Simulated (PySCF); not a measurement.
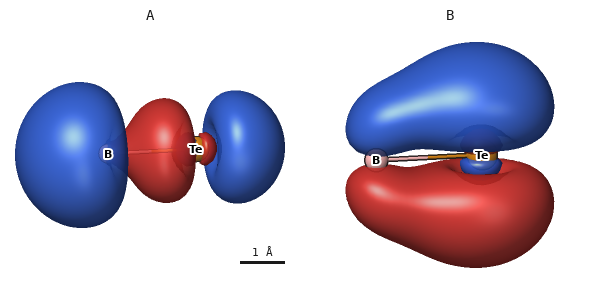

Figure. BTe (charge −1). Two frontier orbitals, each drawn at the value that holds 80 % of its norm (red and blue are the two phases), in no order; of a degenerate pair one member is drawn.

Core potentials replace the inner electrons of Te.

Theory: PBE0/aug-cc-pVDZ(-PP), non-relativistic Hamiltonian with scalar-relativistic core potentials where named, at a bond length of 2.082 Å in PySCF.

Name the orbitals and rank them from lowest to highest energy.

Answer. Orbital B: π, occupied, −1.63 eV; mainly on Te (85 %).
Orbital A: σ, occupied, −0.76 eV; shared between the atoms (B 70 %, Te 30 %).
